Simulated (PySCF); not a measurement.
## B2O2: geometry relaxation

System: B2O2 (diboron dioxide), SMILES O=BB=O.
Method: HF/6-31G*, RHF (PySCF 2.14.0).

The geometry comes from this level: GFN2-xTB symmetrised.

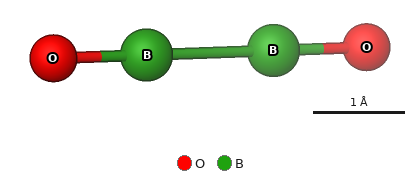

Fig. 1: The structure as given in the input (ball-and-stick view, seen at a tilt). Bond lengths as drawn: B–B 1.62 Å and B–O 1.19 Å.

Summary:

| quantity | value |
| --- | --- |
| outcome | converged |
| total energy | −199.183468 hartree |
| basis functions | 56 |
| HOMO | −14.63 eV |
| LUMO | 1.69 eV |
| zero-point energy | 0.015187 hartree |
| dipole moment | 0.00 D |
| wavenumbers, lowest and highest | 237 and 2330 cm⁻¹ |
| hardware | 1 thread of Arm Neoverse V2, 24 GiB of memory available, shared host |
| wall time | 7.5 s |
| peak memory | 0.29 GiB |

Input file (calc.py):
```python
from pyscf import gto, scf, symm
from pyscf.hessian import thermo
from pyscf.geomopt.geometric_solver import kernel as optimise

system = gto.M(
    atom=[
    ('O', (0.000000, 0.000000, -1.997398)),
    ('B', (0.000000, 0.000000, -0.809485)),
    ('B', (0.000000, 0.000000, 0.809485)),
    ('O', (0.000000, 0.000000, 1.997398)),
],
    basis='6-31g*',
    max_memory=1860,
    charge=0,
    verbose=3,
)

calc0 = scf.RHF(system)
calc0 = calc0.density_fit(auxbasis='def2-universal-jkfit')
calc0.conv_tol = 1e-10
converged, mol_eq = optimise(calc0, maxsteps=60, convergence_set='GAU_TIGHT')
print('converged:', converged)
print(mol_eq.tostring())

calc0.reset(mol_eq)
system = mol_eq
calc0.kernel()
if not calc0.converged:
    calc0 = calc0.newton().run(calc0.mo_coeff, calc0.mo_occ)
energy = calc0.e_tot
print('Final energy', energy)
hess = calc0.Hessian().kernel()
modes = thermo.harmonic_analysis(system, hess)
thermo.dump_normal_mode(system, modes)
symm.geom.TOLERANCE = 1e-3  # for the symmetry number
th = thermo.thermo(calc0, modes['freq_au'], 298.15, 101325)
thermo.dump_thermo(system, th)
```

Launch command:
```bash
OMP_NUM_THREADS=1 python calc.py
```

Log:
```
#|     Arguments passed to driver run_optimizer():      |#
convergence_set           GAU_TIGHT
customengine              <pyscf.geomopt.geometric_solver.PySCFEngine object>
maxiter                   60
----------------------------------------------------------
Custom engine selected.
Bonds will be generated from interatomic distances less than 1.20 times sum of covalent radii
12 internal coordinates being used (instead of 12 Cartesians)
Internal coordinate system (atoms numbered from 1):
Distance 1-2
Distance 2-3
Distance 3-4
LinearAngleX 1-2-3
LinearAngleY 1-2-3
LinearAngleX 2-3-4
LinearAngleY 2-3-4
Translation-X 1-4
Translation-Y 1-4
Translation-Z 1-4
Rotation-A 1-4
Rotation-B 1-4
Rotation-C 1-4
<class 'geometric.internal.Distance'> : 3
<class 'geometric.internal.LinearAngle'> : 4
<class 'geometric.internal.TranslationX'> : 1
<class 'geometric.internal.TranslationY'> : 1
<class 'geometric.internal.TranslationZ'> : 1
<class 'geometric.internal.RotationA'> : 1
<class 'geometric.internal.RotationB'> : 1
<class 'geometric.internal.RotationC'> : 1
> ===== Optimization Info: ====
> Job type: Energy minimization
> Maximum number of optimization cycles: 60
> Initial / maximum trust radius (Angstrom): 0.100 / 0.300
> Convergence Criteria:
> Will converge when all 5 criteria are reached:
>  |Delta-E| < 1.00e-06
>  RMS-Grad  < 1.00e-05
>  Max-Grad  < 1.50e-05
>  RMS-Disp  < 4.00e-05
>  Max-Disp  < 6.00e-05
> === End Optimization Info ===

Geometry optimization cycle 1
Cartesian coordinates (Angstrom)
 Atom        New coordinates             dX        dY        dZ
   O   0.000000   0.000000  -1.997398    0.000000  0.000000  0.000000
   B   0.000000   0.000000  -0.809485    0.000000  0.000000  0.000000
   B   0.000000   0.000000   0.809485    0.000000  0.000000  0.000000
   O   0.000000   0.000000   1.997398    0.000000  0.000000  0.000000

WARN: Mole.unit (angstrom) is changed to Bohr

converged SCF energy = -199.182305616895
--------------- DFRHF_Scanner gradients ---------------
         x                y                z
0 O    -0.0000000000     0.0000000000    -0.0128006567
1 B     0.0000000000    -0.0000000000     0.0363208076
2 B    -0.0000000000     0.0000000000    -0.0363208076
3 O     0.0000000000    -0.0000000000     0.0128006567
----------------------------------------------
cycle 1: E = -199.182305617  dE = -199.182  norm(grad) = 0.0544621
Step    0 : Gradient = 2.723e-02/3.632e-02 (rms/max) Energy = -199.1823056169
Hessian Eigenvalues: 5.00000e-02 5.00000e-02 5.00000e-02 ... 2.50000e-01 1.11139e+00 1.11139e+00

Geometry optimization cycle 2
Cartesian coordinates (Angstrom)
 Atom        New coordinates             dX        dY        dZ
   O   0.000000  -0.000000  -2.018926    0.000000 -0.000000 -0.021528
   B   0.000000  -0.000000  -0.837108    0.000000 -0.000000 -0.027623
   B   0.000000  -0.000000   0.837108    0.000000 -0.000000  0.027623
   O  -0.000000  -0.000000   2.018926   -0.000000 -0.000000  0.021528
converged SCF energy = -199.183441486186
--------------- DFRHF_Scanner gradients ---------------
         x                y                z
0 O     0.0000000000     0.0000000000     0.0002590538
1 B    -0.0000000000     0.0000000000    -0.0037932306
2 B     0.0000000000    -0.0000000000     0.0037932306
3 O    -0.0000000000     0.0000000000    -0.0002590538
----------------------------------------------
cycle 2: E = -199.183441486  dE = -0.00113587  norm(grad) = 0.00537693
Step    1 : Displace = 2.476e-02/2.762e-02 (rms/max) Trust = 1.000e-01 (=) Grad = 2.688e-03/3.793e-03 (rms/max) E (change) = -199.1834414862 (-1.136e-03) Quality = 0.826
Hessian Eigenvalues: 5.00000e-02 5.00000e-02 5.00000e-02 ... 2.58318e-01 1.10141e+00 1.11139e+00

Geometry optimization cycle 3
Cartesian coordinates (Angstrom)
 Atom        New coordinates             dX        dY        dZ
   O   0.000000  -0.000000  -2.015409   -0.000000 -0.000000  0.003517
   B   0.000000  -0.000000  -0.833490    0.000000 -0.000000  0.003618
   B   0.000000  -0.000000   0.833490    0.000000  0.000000 -0.003618
   O   0.000000  -0.000000   2.015409    0.000000  0.000000 -0.003517
converged SCF energy = -199.183468073091
--------------- DFRHF_Scanner gradients ---------------
         x                y                z
0 O     0.0000000000    -0.0000000000     0.0000181778
1 B    -0.0000000000     0.0000000000    -0.0003491057
2 B     0.0000000000    -0.0000000000     0.0003491057
3 O    -0.0000000000     0.0000000000    -0.0000181778
----------------------------------------------
cycle 3: E = -199.183468073  dE = -2.65869e-05  norm(grad) = 0.000494379
Step    2 : Displace = 3.568e-03/3.618e-03 (rms/max) Trust = 1.414e-01 (+) Grad = 2.472e-04/3.491e-04 (rms/max) E (change) = -199.1834680731 (-2.659e-05) Quality = 1.098
Hessian Eigenvalues: 5.00000e-02 5.00000e-02 5.00000e-02 ... 2.50000e-01 1.10126e+00 1.11139e+00

Geometry optimization cycle 4
Cartesian coordinates (Angstrom)
 Atom        New coordinates             dX        dY        dZ
   O   0.000000  -0.000000  -2.015042   -0.000000  0.000000  0.000367
   B   0.000000  -0.000000  -0.833116   -0.000000 -0.000000  0.000374
   B   0.000000  -0.000000   0.833116    0.000000 -0.000000 -0.000374
   O   0.000000  -0.000000   2.015042    0.000000 -0.000000 -0.000367
converged SCF energy = -199.1834683034
--------------- DFRHF_Scanner gradients ---------------
         x                y                z
0 O     0.0000000000    -0.0000000000     0.0000001618
1 B    -0.0000000000     0.0000000000     0.0000053124
2 B    -0.0000000000     0.0000000000    -0.0000053124
3 O     0.0000000000    -0.0000000000    -0.0000001618
----------------------------------------------
cycle 4: E = -199.183468303  dE = -2.30309e-07  norm(grad) = 7.51639e-06
Step    3 : Displace = 3.702e-04/3.738e-04 (rms/max) Trust = 2.000e-01 (+) Grad = 3.758e-06/5.312e-06 (rms/max) E (change) = -199.1834683034 (-2.303e-07) Quality = 0.984
Hessian Eigenvalues: 5.00000e-02 5.00000e-02 5.00000e-02 ... 2.50000e-01 1.10122e+00 1.11139e+00

Geometry optimization cycle 5
Cartesian coordinates (Angstrom)
 Atom        New coordinates             dX        dY        dZ
   O  -0.000000  -0.000000  -2.015049   -0.000000  0.000000 -0.000006
   B   0.000000  -0.000000  -0.833122   -0.000000  0.000000 -0.000006
   B   0.000000  -0.000000   0.833122    0.000000  0.000000  0.000006
   O   0.000000  -0.000000   2.015049    0.000000  0.000000  0.000006
converged SCF energy = -199.18346830346
--------------- DFRHF_Scanner gradients ---------------
         x                y                z
0 O    -0.0000000000     0.0000000000    -0.0000003985
1 B     0.0000000000    -0.0000000000     0.0000004970
2 B    -0.0000000000    -0.0000000000    -0.0000004970
3 O    -0.0000000000     0.0000000000     0.0000003985
----------------------------------------------
cycle 5: E = -199.183468303  dE = -5.96287e-11  norm(grad) = 9.00938e-07
```

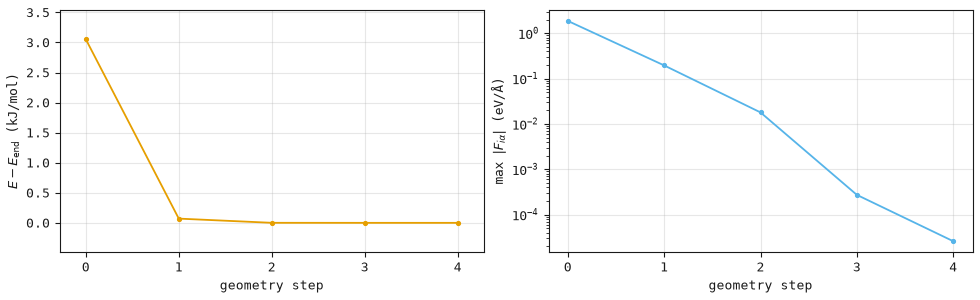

Fig. 2: Progress of the relaxation, step by step (steps are counted from 0).

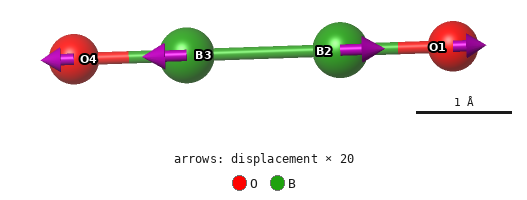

Fig. 3: The starting structure with the displacements as pink arrows, magnified 20 times (ball-and-stick view, seen at a tilt). The two geometries are laid on each other by the best rigid fit. The largest moves after the best rigid fit, 0.024 Å, are those of B2 and B3. By element the largest moves are B 0.024 Å, O 0.018 Å. Among the contacts that change: B2–B3 1.619 → 1.666 Å, B3–O4 1.188 → 1.182 Å. After 4 geometry steps the energy has fallen by 3.05 kJ/mol. Largest force component: 1.9 eV/Å at the start, under 0.0001 eV/Å at the end. (Atoms are counted from 1 in the order of the input.)

```
Step    4 : Displace = 6.136e-06/6.187e-06 (rms/max) Trust = 2.828e-01 (+) Grad = 4.505e-07/4.970e-07 (rms/max) E (change) = -199.1834683035 (-5.963e-11) Quality = 0.947
Hessian Eigenvalues: 5.00000e-02 5.00000e-02 5.00000e-02 ... 2.50000e-01 1.10122e+00 1.11139e+00
Converged! =D

converged: True
O          -0.00000000       -0.00000000       -2.01504863
B           0.00000000       -0.00000000       -0.83312233
B           0.00000000       -0.00000000        0.83312233
O           0.00000000       -0.00000000        2.01504863
converged SCF energy = -199.183468303462
Final energy -199.1834683034623
Mode                                 0                   1                   2
Irrep
Freq [cm^-1]                      236.8216            236.8216            543.2375
Reduced mass [au]                  12.4364             12.4364             11.1856
Force const [Dyne/A]                0.4109              0.4109              1.9449
Char temp [K]                     340.7335            340.7335            781.5979
Normal mode                   x     y     z       x     y     z       x     y     z
       0   O                 0.00 -0.11 -0.00   -0.11 -0.00 -0.00    0.01 -0.06 -0.00
       1   B                -0.00  0.17 -0.00    0.17  0.00 -0.00   -0.04  0.20 -0.00
       2   B                -0.00  0.17  0.00    0.17  0.00  0.00    0.04 -0.20  0.00
       3   O                 0.00 -0.11  0.00   -0.11 -0.00  0.00   -0.01  0.06  0.00
Mode                                 3                   4                   5
Irrep
Freq [cm^-1]                      543.2375            634.2418           2141.8865
Reduced mass [au]                  11.1856             14.0275             12.4364
Force const [Dyne/A]                1.9449              3.3246             33.6154
Char temp [K]                     781.5979            912.5328           3081.6978
Normal mode                   x     y     z       x     y     z       x     y     z
       0   O                 0.06  0.01  0.00    0.00  0.00 -0.15   -0.00 -0.00  0.11
       1   B                -0.20 -0.04 -0.00   -0.00 -0.00 -0.12    0.00  0.00 -0.17
       2   B                 0.20  0.04 -0.00   -0.00  0.00  0.12    0.00  0.00 -0.17
       3   O                -0.06 -0.01 -0.00    0.00  0.00  0.15   -0.00 -0.00  0.11
Mode                                 6
Irrep
Freq [cm^-1]                     2329.8632
Reduced mass [au]                  11.9442
Force const [Dyne/A]               38.2005
Char temp [K]                    3352.1545
Normal mode                   x     y     z
       0   O                -0.00  0.00 -0.10
       1   B                 0.00 -0.00  0.18
       2   B                 0.00 -0.00 -0.18
       3   O                -0.00  0.00  0.10
temperature 298.1500 [K]
pressure 101325.00 [Pa]
Rotational constants [GHz] inf 3.48702 3.48702
Symmetry number 2
Zero-point energy (ZPE) 0.01519 [Eh]   39872.191 [J/mol]
                           tot       elec      trans        rot        vib
Entropy [J/mol/K]       244.806      0.000    158.407     64.787     21.612
Cv [J/mol/K]             49.438      0.000     12.472      8.314     28.652
Cp [J/mol/K]             57.753      0.000     20.786      8.314     28.652
Internal energy [J/mol]                      3718.434   2478.956  43918.377
Internal energy [Eh]   -199.16438  -199.18347
Enthalpy [J/mol]                             6197.391   2478.956  43918.377
Enthalpy [Eh]          -199.16344
Gibbs free energy [J/mol]                  -41031.553 -16837.355  37474.741
Gibbs free energy [Eh] -199.19124
```

Trajectory as extended XYZ (Å, eV, eV/Å), 5 frames, from step=0 to step=4:
```
4
Properties=species:S:1:pos:R:3:forces:R:3 step=0 energy=-5420.02665
O     0.0000    0.0000   -1.9974    0.0000   0.0000   0.6582
B     0.0000    0.0000   -0.8095    0.0000   0.0000  -1.8677
B     0.0000    0.0000    0.8095    0.0000   0.0000   1.8677
O     0.0000    0.0000    1.9974    0.0000   0.0000  -0.6582
4
Properties=species:S:1:pos:R:3:forces:R:3 step=1 energy=-5420.05756
O     0.0000    0.0000   -2.0189    0.0000   0.0000  -0.0133
B     0.0000    0.0000   -0.8371    0.0000   0.0000   0.1951
B     0.0000    0.0000    0.8371    0.0000   0.0000  -0.1951
O     0.0000    0.0000    2.0189    0.0000   0.0000   0.0133
4
Properties=species:S:1:pos:R:3:forces:R:3 step=2 energy=-5420.05828
O     0.0000    0.0000   -2.0154    0.0000   0.0000  -0.0009
B     0.0000    0.0000   -0.8335    0.0000   0.0000   0.0180
B     0.0000    0.0000    0.8335    0.0000   0.0000  -0.0180
O     0.0000    0.0000    2.0154    0.0000   0.0000   0.0009
4
Properties=species:S:1:pos:R:3:forces:R:3 step=3 energy=-5420.05829
O     0.0000    0.0000   -2.0150    0.0000   0.0000   0.0000
B     0.0000    0.0000   -0.8331    0.0000   0.0000  -0.0003
B     0.0000    0.0000    0.8331    0.0000   0.0000   0.0003
O     0.0000    0.0000    2.0150    0.0000   0.0000   0.0000
4
Properties=species:S:1:pos:R:3:forces:R:3 step=4 energy=-5420.05829
O     0.0000    0.0000   -2.0150    0.0000   0.0000   0.0000
B     0.0000    0.0000   -0.8331    0.0000   0.0000   0.0000
B     0.0000    0.0000    0.8331    0.0000   0.0000   0.0000
O     0.0000    0.0000    2.0150    0.0000   0.0000   0.0000
```

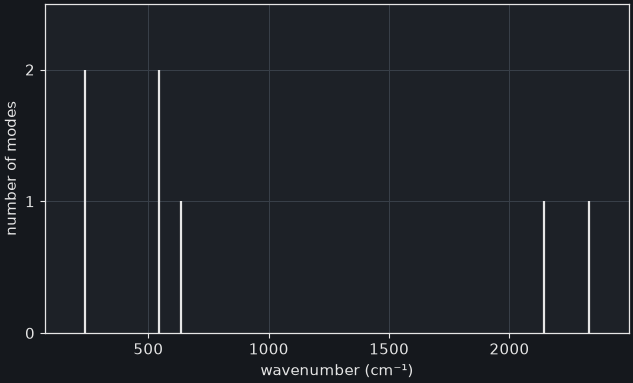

Fig. 4: Harmonic vibrational wavenumbers from the force constants; neighbouring modes closer than 10 cm⁻¹ are counted in one stick. 7 modes from 237 to 2330 cm⁻¹, none imaginary.

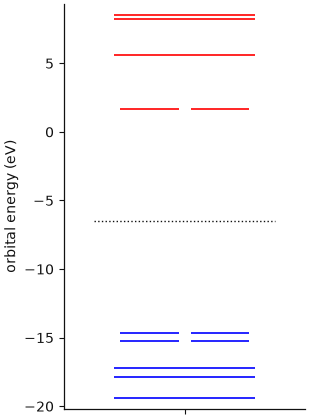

Fig. 5: Orbital energies near the frontier; the dotted line parts filled from empty levels, and levels within 0.02 eV of each other stand side by side. Highest filled −14.63 eV, lowest empty 1.69 eV, 16.32 eV apart.
